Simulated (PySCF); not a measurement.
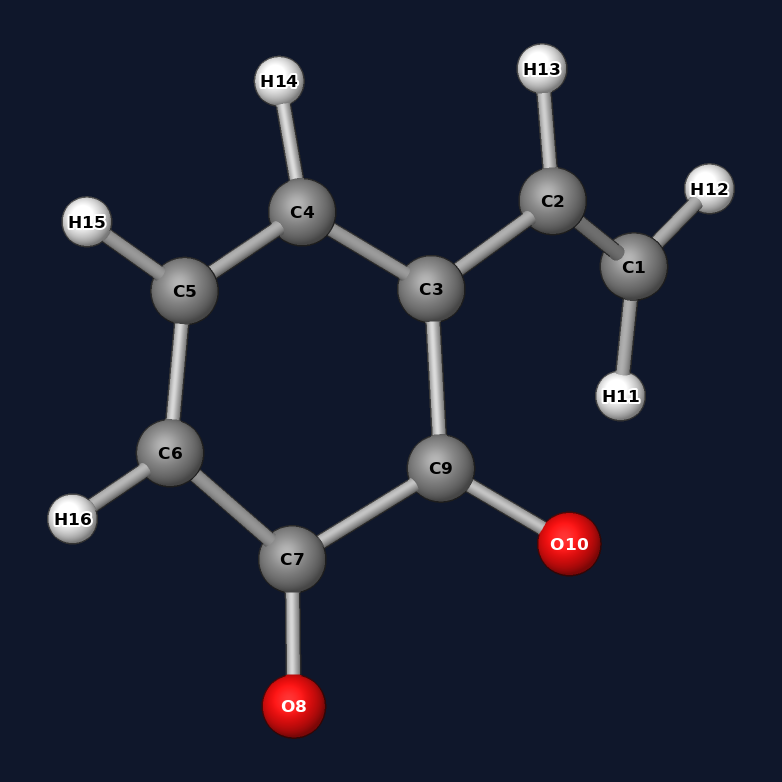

The questions are on isotropic NMR shieldings of the C atoms. Geometry: a frame of a GFN2-xTB molecular-dynamics simulation, not a minimum. Level of theory: GIAO PBE0/pcSseg-1 NMR shielding, non-relativistic, gas phase (PySCF 2.14.0).

List the isotropic NMR shieldings of the C atoms.

```tsv
atom	σ (ppm)
C1	37.1
C2	43.8
C3	41.2
C4	55.5
C5	47.1
C6	51.9
C7	−0.6
C9	−7.9
```

The PBE0/pcSseg-1 NMR shielding run behind this (16 atoms in its input) took 87 s (wall time) on one thread (processor not recorded).
